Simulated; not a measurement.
# Phonon branches of MoS₂

A single layer of MoS₂ with a hexagonal cell, 3.1 Å from its lowest to its highest nuclei, with a = 3.140 Å in the plane. The phonons were computed with PBEsol by density-functional perturbation theory on 6 × 6 × 1 wavevectors (a plane-wave cutoff of 420 eV and 12 × 12 × 1 k-points). Acoustic and optical branches have colours of their own. The density of states beside it is slightly smoothed.

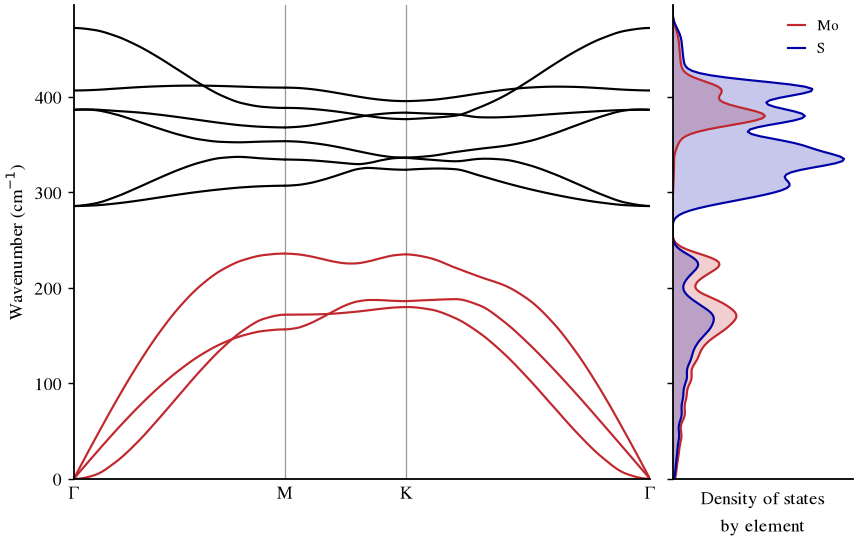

**What is the highest frequency on the path, in cm⁻¹ and in meV?** 472 cm⁻¹, which is 58.5 meV.

**What is the widest gap in the spectrum on these lines?** It runs from 236 to 286 cm⁻¹, with three branches below it.

**How many atoms does the primitive cell hold, judging by the number of branches?** Three: there are 9 branches, three for each atom.

Under the gap Mo carries about 60 % of the kinetic energy, over it S carries about 80 %.

Measured cost: 5.6 min on 8 threads of Arm Neoverse V2, shared host (DFPT phonons and Raman tensors, PBEsol, MoS2, 3 atoms, k-mesh 12×12×1, cutoff 420 eV, q-mesh 6×6×1).
